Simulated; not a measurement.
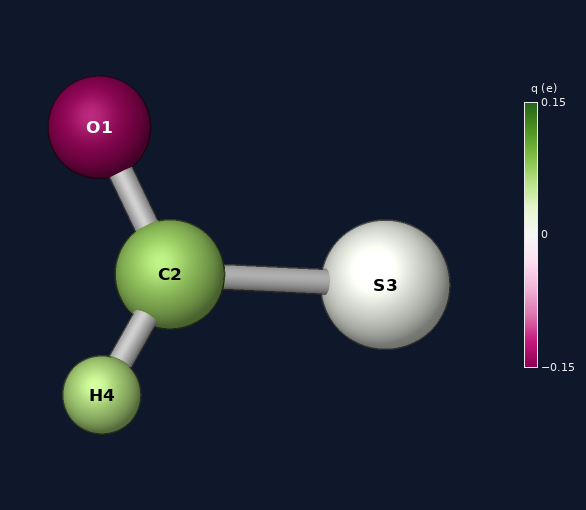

Atoms are coloured by their Mulliken charges. State: neutral, doublet. The geometry was computed by an optimisation with PBE-D4/def2-SVP. No frequency run is at hand to confirm it as a minimum. Method: UKS PBE-D4/def2-SVP.

Which atom carries the highest charge (most positive or least negative)?

C2 (0.08 e).

And the lowest?

O1 (−0.15 e).

Give the Mulliken charges atom by atom.

```json
{"atom": "O1", "value (e)": "−0.15"}
{"atom": "C2", "value (e)": "0.08"}
{"atom": "S3", "value (e)": "0.01"}
{"atom": "H4", "value (e)": "0.06"}
```

Mulliken values depend strongly on the basis set and can even reverse the polarity of a bond.

The run behind this (4 atoms in its input) needed 13 s on 2 threads of Arm Neoverse V1. The host was shared, and the program was a development build.
